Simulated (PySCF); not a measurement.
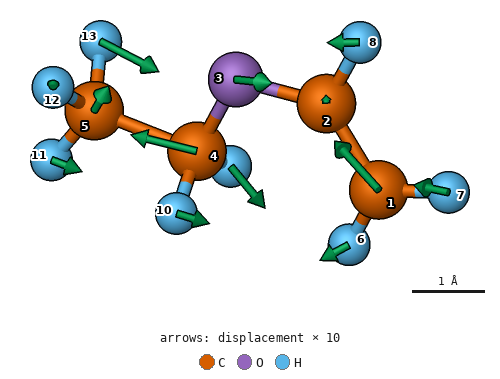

A relaxation of C4H8O. The starting structure is drawn; green arrows show the displacements, magnified 10 times. The two geometries are superimposed by the best rigid fit.

The picture is a ball-and-stick view, seen at a tilt.

The start comes from MMFF94s. Its atoms were then displaced at random by about 0.03 Å.

Computed with PBE0-D3(BJ)/def2-SVP geometry optimisation, gas phase (PySCF 2.14.0, density-fitted response routines). 

What did the optimiser do to the structure, and how much energy did it gain?

The atom that moves furthest after the best rigid fit is a C atom (0.12 Å). Largest moves by element: C 0.12 Å, H 0.10 Å, O 0.07 Å. Near-neighbour distances that change, for instance: C–C 1.617 → 1.508 Å, C–H 1.010 → 1.106 Å, C–C 1.413 → 1.338 Å, C–O 1.336 → 1.410 Å. Bond angles that change, for instance: C–C–H 102.1° → 111.1°, H–C–H 115.8° → 107.0°, C–C–H 103.5° → 111.2°. The energy falls by 102.0 kJ/mol in 6 geometry steps.

The PBE0-D3(BJ)/def2-SVP geometry optimisation behind this (13 atoms in its input) took 30 s of wall time on one thread of Arm Neoverse V1, with a peak memory of 0.43 GiB. The host was shared with other jobs.
